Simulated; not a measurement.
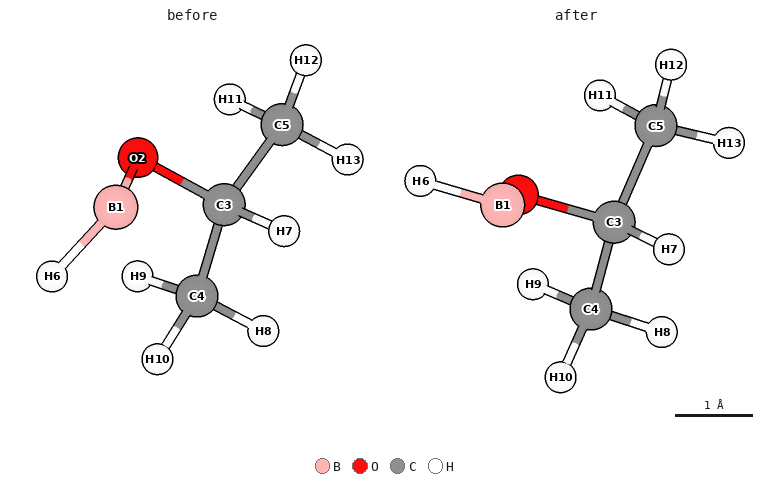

The structure of C$_{3}$H$_{8}$BO (multiplicity 2) (coarse preliminary run) before (left) and after (right) a relaxation, at one scale.

A ball-and-stick model, seen from a free direction.

The start comes from a force field.

The calculation used an electronic-structure code, UKS PBE-D4/def2-SVP.

Input
```yaml
crystal:
  periodic: [false, false, false]
  atoms:
    - {symbol: B, position_ang: [0.792100, 2.255700, 0.395000]}
    - {symbol: O, position_ang: [0.141200, 1.314900, -0.541100]}
    - {symbol: C, position_ang: [0.293500, 0.003100, -0.063300]}
    - {symbol: C, position_ang: [-0.749900, -0.367800, 0.890400]}
    - {symbol: C, position_ang: [0.354400, -0.961300, -1.260400]}
    - {symbol: H, position_ang: [0.095200, 2.784200, 1.251700]}
    - {symbol: H, position_ang: [1.326100, -0.137500, 0.489800]}
    - {symbol: H, position_ang: [-0.675200, -1.413600, 1.226600]}
    - {symbol: H, position_ang: [-1.798100, -0.246400, 0.421700]}
    - {symbol: H, position_ang: [-0.812800, 0.276200, 1.815100]}
    - {symbol: H, position_ang: [-0.609400, -0.891700, -1.792300]}
    - {symbol: H, position_ang: [1.209800, -0.676900, -1.903300]}
    - {symbol: H, position_ang: [0.453400, -1.973600, -0.915000]}
basis:
  gaussian: {orbitals: def2-SVP}
magnetization: {spin_polarized: true, initial_magnetization: 1}
hamiltonian: {xc: pbe, dispersion: d4}
relax: {f_tol: 0.03, max_steps: 200}
```

Launched with:
```bash
dft run in.yaml --threads 2 --pin off --events-out ev --progress --plain --max-ram 31744MiB --backend cpu
```

Q: Summarise the run.

A: H6 moves most after the best rigid fit: 1.36 Å. By element the largest moves are H 1.36 Å, O 0.49 Å, C 0.33 Å, B 0.06 Å. Near-neighbour distances that change, for instance: B1–O2 1.478 → 1.332 Å, C3–H7 1.180 → 1.113 Å, C3–C4 1.461 → 1.523 Å, O2–C3 1.404 → 1.456 Å. Bond angles that change, for instance: B1–O2–C3 109.3° → 124.1°, H9–C4–H10 102.8° → 108.4°, C5–C3–H7 104.8° → 109.9°. Among other motions, groups turn about B1–O2 by about 85°, O2–C3 by about 30°. Over 11 accepted moves (12 points after the start) the energy falls by 27.4 kcal/mol. The largest force component goes from 3.1 to 0.013 eV/Å. The line search rejected the trial step at point 11 of the run, counted from 0. The forces were under the threshold at step 10 (counted from 0), but the run went on from there. The run took roughly 60 core-seconds on a shared host.

Hardware: 2 threads of AMD EPYC 7R13. The machine was shared, and the program was a development build.
